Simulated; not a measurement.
# Diamond(111) ending in Li: the two faces of one slab

A diamond(111) slab of 6 atomic planes whose upper face ends in Li on 50 % of the surface atoms and hydrogen on the rest, and whose lower face ends in hydrogen (a = 2.522 Å in the plane for the 1 × 1 cell; the run's own cell, to which the k-points belong, is 2 × 2). Each panel weighs the states by their share in the outer region on that side and the vacuum beyond, unfolded onto the zone of the 1 × 1 surface cell. Computed with PBE (a plane-wave cutoff of 420 eV and 6 × 6 × 1 k-points). Zero is the highest filled state on the path.

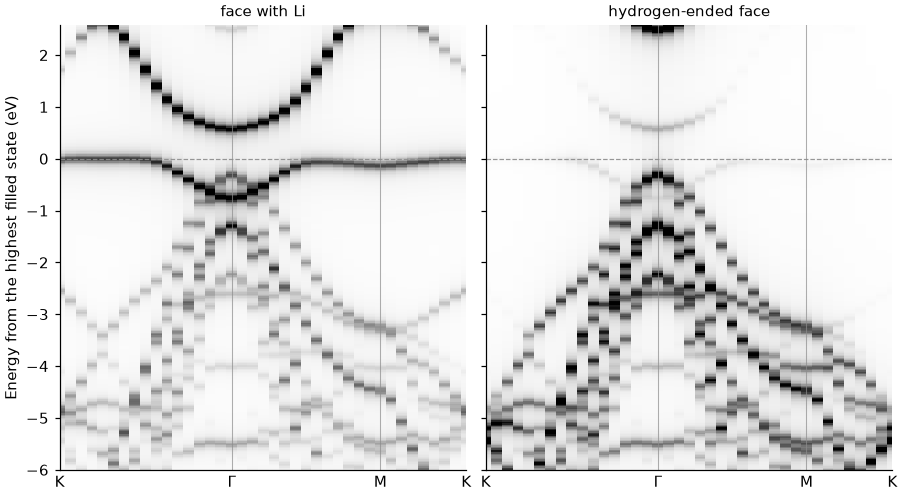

Some levels keep to one side. These, for example, have over 60 % of the weight in the outer layers of one face and under 10 % in those of the other:

| held by | point | energy (eV) | share there (%) | share at the other face (%) |
| --- | --- | --- | --- | --- |
| face with Li | Γ | −0.76 | 89 | 4 |
| face with Li | K | −0.02 | 71 | 1 |
| face with Li | K | −2.55 | 70 | 1 |
| hydrogen-ended face | K | −5.44 | 84 | 5 |
| hydrogen-ended face | Γ | 2.49 | 74 | 6 |

The region with Li holds two atomic planes of diamond and that of the other face three, so diamond's own bands carry less weight in the former. For comparison, half of the levels shown have more than 20 % of their weight in the outer layers with Li and more than 33 % in those of the other face. In so thin a slab bulk bands appear as separate lines too, which reach both faces. Empty levels, the lowest ones included, can lie mostly in the vacuum beyond the atoms, which counts to the nearer face. For this picture levels are drawn 120 meV wide (full width at half height); dark means much weight. Each panel has its own colour scale. Spin–orbit coupling is left out.

Measured cost: 80 s on 4 threads of Arm Neoverse V2, shared host (SCF, states at listed k-points and DOS, PBE, LiH3C12, 32 atoms, k-mesh 6×6×1, cutoff 420 eV).
